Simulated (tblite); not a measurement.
Geometry relaxation, with input and output: C5H7B2F2 (part 2 of 2)

C5H7B2F2, multiplicity 2; GFN2-xTB geometry optimisation, gas phase (tblite 0.8.0). It belongs to a series of runs on one base structure; here: H removed from sp3 C.

Geometry of the input (Å):
```
C  0.0397  1.7247  -0.6697
B  -0.2226  0.4565  0.2469
C  0.9954  -0.1551  1.1192
B  2.0278  -0.8776  0.1573
F  1.6226  -2.0436  -0.5927
F  3.3860  -0.4124  0.0823
C  -1.7073  -0.0645  0.4950
C  -1.7952  -1.4298  0.1989
C  -2.2995  -0.4317  -0.7181
H  -0.2622  1.4896  -1.7090
H  1.0991  2.0155  -0.6488
H  -0.5855  2.5730  -0.2995
H  0.5933  -0.8836  1.8631
H  1.4964  0.6688  1.6623
H  -1.6190  -2.4644  0.4475
H  -2.7767  -0.1562  -1.6461
```

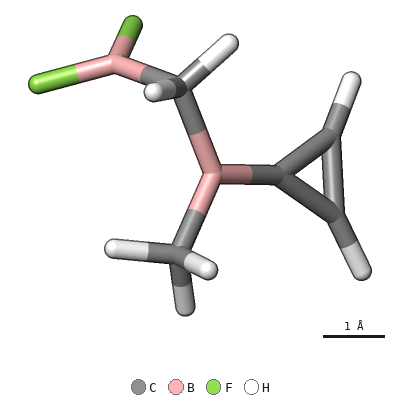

**Figure 1.** The geometry at step 100 of the log (stick view, seen at a tilt).

## Trajectory as extended XYZ, continued
```
16
Properties=species:S:1:pos:R:3:forces:R:3 step=70 energy=-711.55332
C     0.1503    1.8794   -0.6010    0.0040  -0.0140   0.0140
B    -0.0334    0.4677    0.1063    0.0050  -0.0020   0.0060
C     1.0681   -0.0940    1.1493   -0.0130   0.0070  -0.0170
B     2.0788   -0.9056    0.2872    0.0240  -0.0250  -0.0200
F     1.9070   -2.1832   -0.0376   -0.0230   0.0320   0.0260
F     3.1609   -0.3810   -0.2704   -0.0070   0.0050   0.0000
C    -1.2135   -0.3784   -0.1715    0.0220   0.0090   0.0070
C    -1.9847   -1.5876    0.0234    0.0040   0.0000   0.0150
C    -2.4920   -0.6616   -0.7856   -0.0100   0.0080   0.0020
H    -0.1665    1.8605   -1.6420   -0.0100   0.0080   0.0010
H     1.1771    2.2341   -0.5741    0.0130  -0.0240   0.0010
H    -0.4567    2.6402   -0.1098   -0.0090   0.0040   0.0010
H     0.5877   -0.7307    1.8886    0.0030  -0.0040   0.0010
H     1.5611    0.7301    1.6577    0.0070   0.0150  -0.0050
H    -2.0715   -2.5377    0.4918   -0.0080  -0.0040  -0.0270
H    -3.2806   -0.3434   -1.4236    0.0000  -0.0150  -0.0070
16
Properties=species:S:1:pos:R:3:forces:R:3 step=80 energy=-711.55566
C     0.1482    1.8678   -0.5921   -0.0020   0.0070  -0.0030
B    -0.0337    0.4619    0.1235   -0.0040   0.0170  -0.0040
C     1.0766   -0.0738    1.1678   -0.0160   0.0050  -0.0120
B     2.0623   -0.9010    0.2938    0.0240  -0.0410  -0.0140
F     1.8895   -2.1910    0.0221    0.0040   0.0330   0.0060
F     3.1094   -0.3804   -0.3312   -0.0130  -0.0190   0.0080
C    -1.2056   -0.3904   -0.1657    0.0100   0.0140   0.0160
C    -1.9798   -1.6017   -0.0061    0.0050  -0.0210   0.0080
C    -2.4811   -0.6551   -0.7945   -0.0200  -0.0100  -0.0050
H    -0.2111    1.8571   -1.6189    0.0030   0.0070  -0.0170
H     1.1852    2.1929   -0.6039   -0.0050   0.0070  -0.0120
H    -0.4208    2.6436   -0.0795    0.0090   0.0090   0.0200
H     0.6114   -0.6932    1.9303    0.0030  -0.0100   0.0100
H     1.5784    0.7640    1.6435    0.0030   0.0090   0.0110
H    -2.0695   -2.5671    0.4287   -0.0030  -0.0070  -0.0030
H    -3.2670   -0.3246   -1.4293    0.0010   0.0000  -0.0100
16
Properties=species:S:1:pos:R:3:forces:R:3 step=90 energy=-711.55638
C     0.1463    1.8727   -0.5897   -0.0050   0.0020  -0.0020
B    -0.0376    0.4652    0.1255   -0.0010   0.0090  -0.0030
C     1.0767   -0.0689    1.1671    0.0020   0.0050  -0.0050
B     2.0598   -0.9065    0.2980    0.0010  -0.0110   0.0090
F     1.9006   -2.2049    0.0664   -0.0120  -0.0070  -0.0030
F     3.0897   -0.3930   -0.3593    0.0050   0.0060   0.0050
C    -1.2103   -0.3883   -0.1598    0.0060  -0.0050  -0.0020
C    -1.9771   -1.6080   -0.0155    0.0120   0.0050   0.0030
C    -2.4811   -0.6565   -0.7964   -0.0060  -0.0080  -0.0040
H    -0.2321    1.8743   -1.6100   -0.0090  -0.0020   0.0010
H     1.1868    2.1861   -0.6219   -0.0060  -0.0060   0.0000
H    -0.4007    2.6530   -0.0596    0.0080  -0.0010   0.0100
H     0.6187   -0.6832    1.9387   -0.0080   0.0000  -0.0080
H     1.5802    0.7727    1.6350    0.0100   0.0040   0.0010
H    -2.0637   -2.5805    0.4050    0.0060   0.0110  -0.0010
H    -3.2637   -0.3251   -1.4349   -0.0030  -0.0020  -0.0030
16
Properties=species:S:1:pos:R:3:forces:R:3 step=100 energy=-711.56215
C     0.1253    1.9077   -0.5801    0.0110  -0.0190   0.0170
B    -0.0377    0.4874    0.1135    0.0050   0.0120   0.0050
C     1.0745   -0.0381    1.1630   -0.0160   0.0070  -0.0040
B     2.0219   -0.9431    0.3255   -0.0130  -0.0400  -0.0470
F     1.7947   -2.2340    0.1013   -0.0140   0.0200   0.0290
F     3.0844   -0.4947   -0.3268    0.0340   0.0170  -0.0040
C    -1.1850   -0.3945   -0.1856    0.0050   0.0150   0.0050
C    -1.9209   -1.6326   -0.0416   -0.0100  -0.0180  -0.0090
C    -2.4476   -0.6940   -0.8231   -0.0090   0.0300  -0.0100
H    -0.4037    1.9775   -1.5280    0.0110   0.0070   0.0030
H     1.1716    2.1462   -0.7577   -0.0100   0.0050  -0.0310
H    -0.2651    2.7035    0.0550   -0.0030  -0.0160   0.0110
H     0.5943   -0.6046    1.9558   -0.0080  -0.0300   0.0350
H     1.6084    0.8007    1.5995    0.0160   0.0240   0.0050
H    -1.9870   -2.6075    0.3769    0.0150   0.0120   0.0030
H    -3.2357   -0.3711   -1.4588   -0.0140  -0.0270  -0.0100
16
Properties=species:S:1:pos:R:3:forces:R:3 step=110 energy=-711.56628
C     0.1089    1.9304   -0.5671    0.0140   0.0080  -0.0160
B    -0.0429    0.5058    0.1178    0.0080   0.0010  -0.0070
C     1.0751   -0.0141    1.1642    0.0010  -0.0010   0.0050
B     1.9898   -0.9668    0.3405    0.0000   0.0020   0.0110
F     1.7189   -2.2548    0.1554    0.0010   0.0050  -0.0040
F     3.0687   -0.5701   -0.3206   -0.0200  -0.0060   0.0040
C    -1.1746   -0.3916   -0.1942   -0.0060   0.0080   0.0000
C    -1.8814   -1.6493   -0.0719    0.0000   0.0090   0.0030
C    -2.4251   -0.7127   -0.8445   -0.0040  -0.0120  -0.0110
H    -0.5235    2.0536   -1.4437   -0.0090  -0.0030   0.0220
H     1.1375    2.1118   -0.8742   -0.0090   0.0100   0.0110
H    -0.1486    2.7318    0.1266    0.0140  -0.0230  -0.0130
H     0.5932   -0.5489    1.9799    0.0160  -0.0030  -0.0010
H     1.6353    0.8237    1.5702   -0.0040   0.0030   0.0000
H    -1.9226   -2.6295    0.3368    0.0070   0.0070  -0.0020
H    -3.2163   -0.4105   -1.4867   -0.0090  -0.0050  -0.0050
16
Properties=species:S:1:pos:R:3:forces:R:3 step=120 energy=-711.56855
C     0.0968    1.9524   -0.5545    0.0160   0.0050  -0.0100
B    -0.0431    0.5202    0.1146   -0.0050   0.0010  -0.0060
C     1.0756    0.0065    1.1649   -0.0010   0.0000  -0.0020
B     1.9583   -0.9924    0.3632   -0.0010   0.0030  -0.0060
F     1.6526   -2.2778    0.2176   -0.0030  -0.0070   0.0000
F     3.0386   -0.6437   -0.3214   -0.0010   0.0010  -0.0040
C    -1.1642   -0.3857   -0.2125    0.0030  -0.0140   0.0050
C    -1.8405   -1.6601   -0.1013    0.0070  -0.0050   0.0060
C    -2.4043   -0.7335   -0.8714    0.0050  -0.0010   0.0040
H    -0.6355    2.1305   -1.3385    0.0060   0.0060   0.0040
H     1.0869    2.0924   -0.9871   -0.0250  -0.0100   0.0130
H    -0.0227    2.7432    0.1854    0.0020   0.0160  -0.0020
H     0.5946   -0.4939    2.0026   -0.0100   0.0030   0.0000
H     1.6562    0.8451    1.5393    0.0010  -0.0010   0.0010
H    -1.8534   -2.6434    0.3013   -0.0040  -0.0020  -0.0010
H    -3.2034   -0.4509   -1.5135    0.0100   0.0040  -0.0010
16
Properties=species:S:1:pos:R:3:forces:R:3 step=130 energy=-711.56922
C     0.0842    1.9689   -0.5429   -0.0010   0.0010   0.0030
B    -0.0460    0.5337    0.1216   -0.0020   0.0000  -0.0020
C     1.0764    0.0220    1.1691    0.0030  -0.0030   0.0020
B     1.9301   -1.0083    0.3761   -0.0020   0.0000  -0.0040
F     1.5993   -2.2906    0.2584   -0.0020  -0.0030   0.0000
F     3.0066   -0.6923   -0.3305   -0.0020   0.0010  -0.0010
C    -1.1511   -0.3873   -0.2170   -0.0020  -0.0040   0.0000
C    -1.8079   -1.6735   -0.1223    0.0020   0.0030   0.0040
C    -2.3806   -0.7481   -0.8875    0.0020  -0.0020  -0.0010
H    -0.7065    2.1832   -1.2576   -0.0020   0.0010  -0.0030
H     1.0350    2.0681   -1.0646    0.0050   0.0020  -0.0010
H     0.0695    2.7598    0.2060    0.0000   0.0020   0.0020
H     0.5931   -0.4525    2.0205    0.0000  -0.0010   0.0020
H     1.6762    0.8561    1.5224   -0.0020   0.0020   0.0020
H    -1.8086   -2.6608    0.2708    0.0000   0.0030  -0.0010
H    -3.1774   -0.4695   -1.5340    0.0030  -0.0030   0.0000
```

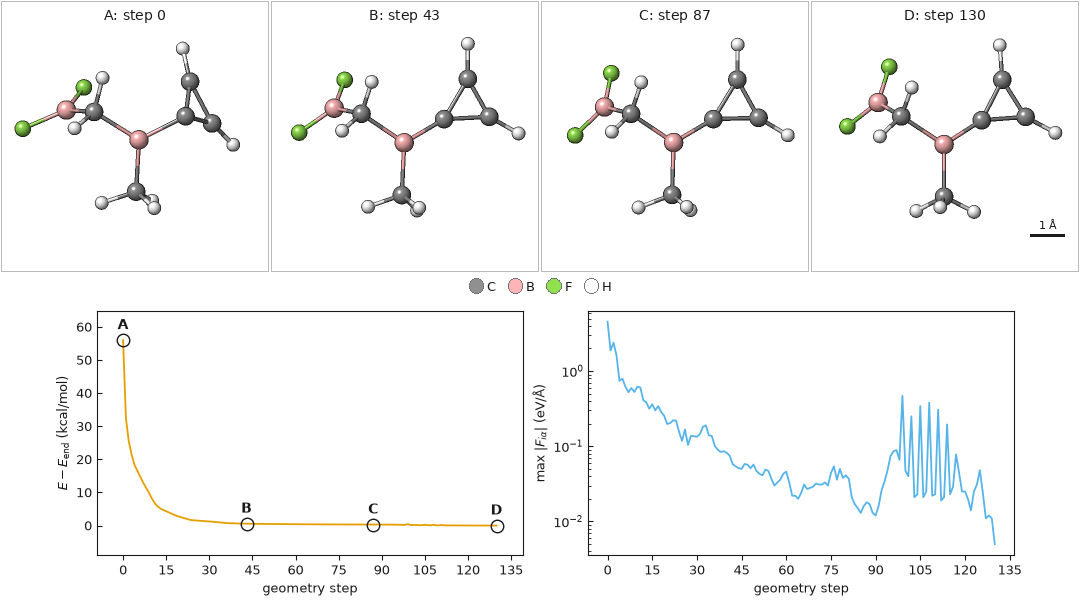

**Figure 2.** Frames of the relaxation (ball-and-stick view, seen at a tilt) above the curves, on which the letters mark them (steps are counted from 0).

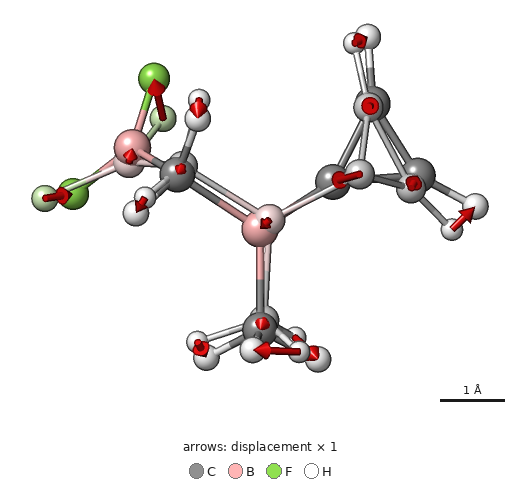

**Figure 3.** Start (faint) and end (solid) with the displacements as red arrows, at true length (ball-and-stick view, seen at a tilt). The two geometries are laid on each other by the best rigid fit. C7 moves most after the best rigid fit: 0.97 Å. By element the largest moves are C 0.97 Å, H 0.95 Å, F 0.88 Å, B 0.27 Å. Among the contacts that change: C8–C9 1.446 → 1.330 Å, B2–C7 1.593 → 1.478 Å, B4–F5 1.444 → 1.330 Å, C7–C8 1.400 → 1.447 Å. Among the angles that change: B2–C7–C9 110.2° → 153.8°, B2–C7–C8 110.2° → 151.4°, C8–C7–C9 62.2° → 54.7°. After 130 geometry steps the energy has fallen by 56.0 kcal/mol. The largest force component goes from 4.5 to 0.005 eV/Å. (Atoms are counted from 1 in the order of the input.)

## Results in brief

- outcome: converged
- total energy: −711.5692 eV
- wall time: 0.87 s
- peak memory: 0.18 GiB

Hardware: one thread of Arm Neoverse V1. The host was shared with other jobs.
